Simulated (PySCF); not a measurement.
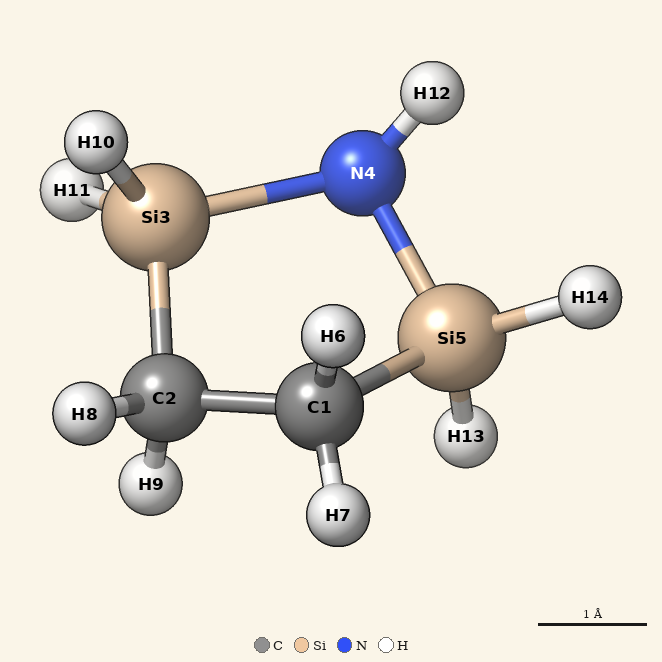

The view is orthographic, and the bar gives the scale. Geometry: a frame of a GFN2-xTB molecular-dynamics simulation, not a minimum.

Write Cartesian coordinates in Å in the frame of the picture: x to the right, y up, z towards the viewer, origin at the mean of the atomic positions.

```xyz
14
C2H9NSi2
C    0.30  -0.83   0.84
C   -1.14  -0.75   0.28
Si  -1.22   0.93  -0.48
N    0.71   1.34  -0.90
Si   1.54  -0.19  -0.44
H    0.43  -0.18   1.66
H    0.48  -1.85   1.19
H   -1.89  -0.90   1.16
H   -1.27  -1.55  -0.46
H   -1.78   1.63   0.72
H   -2.00   1.19  -1.70
H    1.36   2.09  -0.63
H    1.67  -1.11  -1.48
H    2.83   0.19   0.25
```

Time and hardware: the PBE0/pcSseg-1 NMR shielding run behind this (14 atoms in its input) took 36 s (wall time) on one thread (processor not recorded).
